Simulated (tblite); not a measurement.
**Geometry relaxation, with input and output: C6H7F3O2**

C6H7F3O2, computed with GFN2-xTB geometry optimisation, gas phase (tblite 0.8.0).

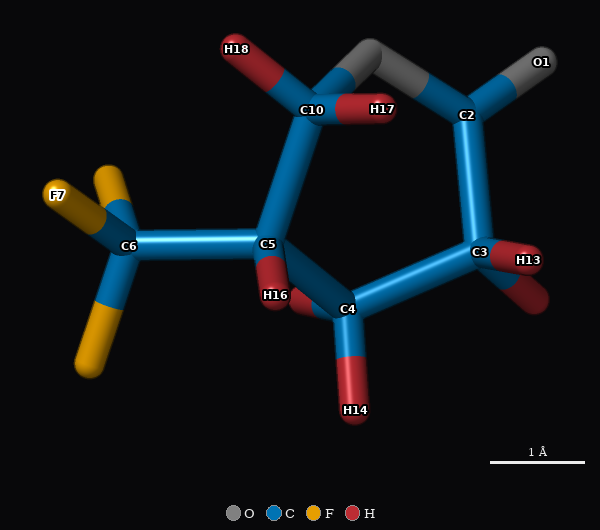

The starting structure (stick view, seen at a tilt; atoms are numbered from 1 in the order of the input).

The input:
```
{"job": {"xc": "GFN2-xTB", "basis": "xTB", "kind": "relax"}, "charge": 0, "multiplicity": 1}
O      3.085500     1.106000    -0.264400
C      1.970800     0.649300    -0.009600
C      1.600800    -0.784000    -0.300600
C      0.154000    -0.804800    -0.808500
C     -0.802400    -0.275300     0.275800
C     -2.015800     0.392400    -0.364400
F     -2.887700     0.792800     0.581800
F     -2.652400    -0.464000    -1.172300
F     -1.663000     1.470200    -1.089200
C     -0.094500     0.683300     1.223900
O      1.000300     1.379100     0.599400
H      2.250200    -1.162200    -1.088100
H      1.727900    -1.392400     0.601700
H     -0.125800    -1.835800    -1.075300
H      0.078800    -0.202700    -1.713800
H     -1.179800    -1.113100     0.878300
H      0.317800     0.137700     2.080900
H     -0.773500     1.429600     1.632800
```

The first line tells a small driver script what to run in tblite; the rest is the geometry in Å.

Machine: 1 CPU thread, shared host.

Run as:
```bash
OMP_NUM_THREADS=1 python <driver script> task.json out
```

The program's output:
```
step      E/eV     max force
  0   -1055.02262    2.751
  1   -1055.05798    3.384
  2   -1055.12091    0.490
  3   -1055.13517    0.435
  4   -1055.14928    0.231
  5   -1055.15279    0.171
  6   -1055.15880    0.195
  7   -1055.16034    0.144
  8   -1055.16112    0.091
  9   -1055.16167    0.096
 10   -1055.16250    0.127
 11   -1055.16330    0.128
 12   -1055.16403    0.087
 13   -1055.16465    0.083
 14   -1055.16529    0.088
 15   -1055.16603    0.073
 16   -1055.16676    0.068
 17   -1055.16740    0.059
 18   -1055.16794    0.074
 19   -1055.16838    0.059
 20   -1055.16869    0.037
 21   -1055.16869    0.037
 22   -1055.16880    0.041
 23   -1055.16901    0.034
 24   -1055.16908    0.026
 25   -1055.16921    0.021
 26   -1055.16927    0.023
 27   -1055.16941    0.029
 28   -1055.16952    0.030
 29   -1055.16966    0.035
 30   -1055.16980    0.033
 31   -1055.16997    0.033
 32   -1055.17013    0.027
 33   -1055.17025    0.033
 34   -1055.17037    0.035
 35   -1055.17052    0.032
 36   -1055.17067    0.034
 37   -1055.17078    0.021
 38   -1055.17084    0.022
 39   -1055.17090    0.022
 40   -1055.17099    0.029
 41   -1055.17112    0.032
 42   -1055.17125    0.025
 43   -1055.17136    0.026
 44   -1055.17146    0.024
 45   -1055.17158    0.032
 46   -1055.17173    0.034
 47   -1055.17189    0.030
 48   -1055.17201    0.023
 49   -1055.17210    0.023
 50   -1055.17219    0.021
 51   -1055.17227    0.022
 52   -1055.17235    0.022
 53   -1055.17244    0.024
 54   -1055.17256    0.030
 55   -1055.17272    0.032
 56   -1055.17296    0.036
 57   -1055.17330    0.049
 58   -1055.17377    0.058
 59   -1055.17427    0.048
 60   -1055.17468    0.044
 61   -1055.17497    0.046
 62   -1055.17523    0.051
 63   -1055.17550    0.048
 64   -1055.17572    0.038
 65   -1055.17582    0.057
 66   -1055.17593    0.030
 67   -1055.17598    0.025
 68   -1055.17612    0.023
 69   -1055.17625    0.030
 70   -1055.17642    0.024
 71   -1055.17653    0.022
 72   -1055.17660    0.018
 73   -1055.17667    0.016
 74   -1055.17673    0.016
 75   -1055.17677    0.015
 76   -1055.17680    0.015
 77   -1055.17683    0.014
 78   -1055.17685    0.012
 79   -1055.17687    0.012
 80   -1055.17689    0.009
 81   -1055.17690    0.009
 82   -1055.17691    0.009
 83   -1055.17692    0.007
 84   -1055.17693    0.006
 85   -1055.17694    0.006
 86   -1055.17694    0.007
 87   -1055.17695    0.006
 88   -1055.17695    0.005
 89   -1055.17695    0.005
 90   -1055.17696    0.007
 91   -1055.17696    0.008
 92   -1055.17697    0.008
 93   -1055.17698    0.007
 94   -1055.17699    0.007
 95   -1055.17700    0.006
 96   -1055.17701    0.007
 97   -1055.17702    0.007
 98   -1055.17703    0.009
 99   -1055.17704    0.008
100   -1055.17705    0.006
101   -1055.17705    0.003
```

Trajectory as extended XYZ (Å, eV, eV/Å), 6 of the 12 frames kept, from step=0 to step=101:
```
18
Properties=species:S:1:pos:R:3:forces:R:3 step=0 energy=-1055.02262
O     3.0855    1.1060   -0.2644   -2.6470  -0.5430   0.5140
C     1.9708    0.6493   -0.0096    1.9880   0.7490   0.1230
C     1.6008   -0.7840   -0.3006   -0.3890   0.0590  -0.2900
C     0.1540   -0.8048   -0.8085   -0.0970  -0.5630   0.1740
C    -0.8024   -0.2753    0.2758   -0.0710  -0.4430  -0.0090
C    -2.0158    0.3924   -0.3644    0.4150   0.0580   0.1500
F    -2.8877    0.7928    0.5818    0.0150   0.0210  -0.3820
F    -2.6524   -0.4640   -1.1723   -0.1450   0.2370  -0.0220
F    -1.6630    1.4702   -1.0892   -0.3810  -0.3110   0.1750
C    -0.0945    0.6833    1.2239    1.0700   0.2210  -0.1480
O     1.0003    1.3791    0.5994    0.1330  -0.1540   0.0180
H     2.2502   -1.1622   -1.0881    0.1680  -0.0250   0.1330
H     1.7279   -1.3924    0.6017   -0.0620   0.0650  -0.1340
H    -0.1258   -1.8358   -1.0753    0.0250   0.2980   0.0400
H     0.0788   -0.2027   -1.7138    0.0360   0.1090   0.0270
H    -1.1798   -1.1131    0.8783   -0.1040   0.0840  -0.1310
H     0.3178    0.1377    2.0809   -0.0040  -0.1220  -0.0390
H    -0.7735    1.4296    1.6328    0.0500   0.2620  -0.2010
18
Properties=species:S:1:pos:R:3:forces:R:3 step=18 energy=-1055.16794
O     2.9883    1.1654   -0.3496   -0.0490   0.0350   0.0040
C     1.9674    0.6472   -0.0025    0.0740  -0.0050   0.0040
C     1.5963   -0.7916   -0.2981   -0.0100  -0.0050   0.0080
C     0.1559   -0.8194   -0.8075   -0.0100   0.0050   0.0160
C    -0.7928   -0.2915    0.2797    0.0090   0.0110   0.0400
C    -1.9960    0.3902   -0.3618    0.0120  -0.0090  -0.0020
F    -2.8840    0.8005    0.5586    0.0180   0.0140  -0.0090
F    -2.6563   -0.4487   -1.1752    0.0030   0.0100  -0.0130
F    -1.6701    1.4600   -1.0904   -0.0110   0.0070  -0.0010
C    -0.0573    0.6717    1.2354    0.0000   0.0020   0.0200
O     1.0315    1.3557    0.6573   -0.0070  -0.0250  -0.0310
H     2.2898   -1.1735   -1.0472   -0.0340   0.0000   0.0180
H     1.6963   -1.3972    0.6060   -0.0030   0.0240   0.0060
H    -0.1253   -1.8317   -1.0967   -0.0290   0.0070  -0.0270
H     0.0836   -0.1794   -1.6904    0.0230  -0.0280  -0.0170
H    -1.2051   -1.1136    0.8728    0.0090  -0.0210  -0.0040
H     0.2970    0.1044    2.1051    0.0180  -0.0040  -0.0100
H    -0.7280    1.4577    1.5928   -0.0130  -0.0170  -0.0030
18
Properties=species:S:1:pos:R:3:forces:R:3 step=36 energy=-1055.17067
O     2.9622    1.1853   -0.3820    0.0000   0.0180  -0.0120
C     1.9550    0.6553   -0.0158    0.0150   0.0110  -0.0070
C     1.5936   -0.7916   -0.2858   -0.0010   0.0060   0.0040
C     0.1570   -0.8229   -0.8054   -0.0170  -0.0010   0.0080
C    -0.7941   -0.2987    0.2808   -0.0050   0.0240   0.0230
C    -1.9881    0.3964   -0.3634    0.0020   0.0000  -0.0060
F    -2.8754    0.8156    0.5535    0.0060  -0.0040  -0.0050
F    -2.6527   -0.4319   -1.1839   -0.0070  -0.0010  -0.0010
F    -1.6483    1.4649   -1.0877    0.0010   0.0070   0.0010
C    -0.0549    0.6599    1.2378   -0.0080  -0.0120   0.0170
O     1.0134    1.3600    0.6418   -0.0060  -0.0220   0.0100
H     2.2893   -1.1910   -1.0222    0.0000   0.0070   0.0090
H     1.6847   -1.3744    0.6334    0.0040  -0.0110  -0.0010
H    -0.1282   -1.8310   -1.1032    0.0020  -0.0260  -0.0030
H     0.0930   -0.1822   -1.6881    0.0050  -0.0020  -0.0130
H    -1.2086   -1.1244    0.8681   -0.0010   0.0150  -0.0090
H     0.3249    0.0866    2.0927   -0.0040  -0.0040  -0.0070
H    -0.7314    1.4305    1.6176    0.0130  -0.0040  -0.0090
18
Properties=species:S:1:pos:R:3:forces:R:3 step=64 energy=-1055.17572
O     2.8152    1.3032   -0.5182    0.0350   0.0080  -0.0110
C     1.8835    0.7092   -0.0629   -0.0030   0.0010   0.0310
C     1.5969   -0.7609   -0.2907   -0.0030  -0.0020   0.0040
C     0.1494   -0.8950   -0.7637   -0.0260   0.0030   0.0130
C    -0.8101   -0.3184    0.2934   -0.0090   0.0230   0.0060
C    -1.9287    0.4574   -0.3950    0.0030  -0.0020   0.0020
F    -2.8289    0.9243    0.4853    0.0100  -0.0050  -0.0010
F    -2.6075   -0.3201   -1.2535   -0.0010   0.0050   0.0000
F    -1.4876    1.5071   -1.0912   -0.0160  -0.0060  -0.0050
C    -0.0600    0.5936    1.2839   -0.0120  -0.0160   0.0020
O     0.9664    1.3512    0.6858   -0.0370   0.0040   0.0000
H     2.2906   -1.1395   -1.0390    0.0040   0.0000  -0.0130
H     1.7493   -1.3138    0.6386    0.0130  -0.0070   0.0100
H    -0.0928   -1.9374   -0.9673    0.0020  -0.0210   0.0060
H     0.0404   -0.3415   -1.6991    0.0020   0.0050  -0.0070
H    -1.3007   -1.1148    0.8621    0.0060   0.0170  -0.0170
H     0.3569   -0.0223    2.0905    0.0180  -0.0050  -0.0150
H    -0.7411    1.3240    1.7293    0.0140  -0.0020  -0.0040
18
Properties=species:S:1:pos:R:3:forces:R:3 step=82 energy=-1055.17691
O     2.7963    1.3258   -0.5195   -0.0020   0.0010   0.0010
C     1.8686    0.7240   -0.0654    0.0020   0.0010   0.0020
C     1.5969   -0.7493   -0.2957   -0.0040   0.0000  -0.0010
C     0.1452   -0.9156   -0.7488   -0.0060   0.0000   0.0030
C    -0.8181   -0.3185    0.2941   -0.0020   0.0010   0.0000
C    -1.9175    0.4746   -0.4056    0.0050  -0.0020  -0.0010
F    -2.8168    0.9551    0.4681    0.0080   0.0010  -0.0040
F    -2.6015   -0.2948   -1.2679   -0.0010   0.0020   0.0040
F    -1.4575    1.5158   -1.1016   -0.0040  -0.0030  -0.0010
C    -0.0616    0.5778    1.2910    0.0000   0.0000   0.0000
O     0.9468    1.3548    0.6877    0.0000   0.0000   0.0030
H     2.2846   -1.1135   -1.0572    0.0020   0.0000   0.0010
H     1.7783   -1.3021    0.6291   -0.0020   0.0020   0.0000
H    -0.0810   -1.9688   -0.9145    0.0000  -0.0010  -0.0030
H     0.0222   -0.3961   -1.7020   -0.0030  -0.0010   0.0030
H    -1.3312   -1.1030    0.8586    0.0030  -0.0030  -0.0040
H     0.3770   -0.0530    2.0742    0.0000   0.0000  -0.0030
H    -0.7396    1.2931    1.7636    0.0020   0.0020  -0.0010
18
Properties=species:S:1:pos:R:3:forces:R:3 step=101 energy=-1055.17705
O     2.7855    1.3369   -0.5217   -0.0010  -0.0010   0.0000
C     1.8623    0.7297   -0.0655    0.0020  -0.0010   0.0010
C     1.5967   -0.7446   -0.2975    0.0000  -0.0010   0.0000
C     0.1449   -0.9207   -0.7466   -0.0010   0.0010   0.0000
C    -0.8194   -0.3204    0.2938   -0.0010   0.0000   0.0000
C    -1.9119    0.4793   -0.4089    0.0000   0.0000   0.0000
F    -2.8006    0.9806    0.4637   -0.0020  -0.0020  -0.0020
F    -2.6097   -0.2913   -1.2591   -0.0020   0.0020   0.0010
F    -1.4435    1.5070   -1.1189    0.0010  -0.0020  -0.0010
C    -0.0631    0.5706    1.2952    0.0010   0.0000   0.0000
O     0.9416    1.3540    0.6942    0.0010  -0.0010   0.0000
H     2.2848   -1.1049   -1.0605    0.0020   0.0010  -0.0010
H     1.7832   -1.2970    0.6264    0.0020   0.0020   0.0020
H    -0.0758   -1.9763   -0.9043   -0.0010   0.0020   0.0000
H     0.0173   -0.4093   -1.7034   -0.0010   0.0010   0.0000
H    -1.3382   -1.1037    0.8545   -0.0010   0.0000   0.0000
H     0.3788   -0.0647    2.0728    0.0000   0.0000  -0.0010
H    -0.7416    1.2812    1.7741    0.0020   0.0000   0.0000
```

Summary:

- outcome: converged
- total energy: −1055.1770 eV
- wall time: 0.67 s
- peak memory: 0.2 GiB

Hardware used: one thread of AMD EPYC 7R13. The machine was shared with other jobs.
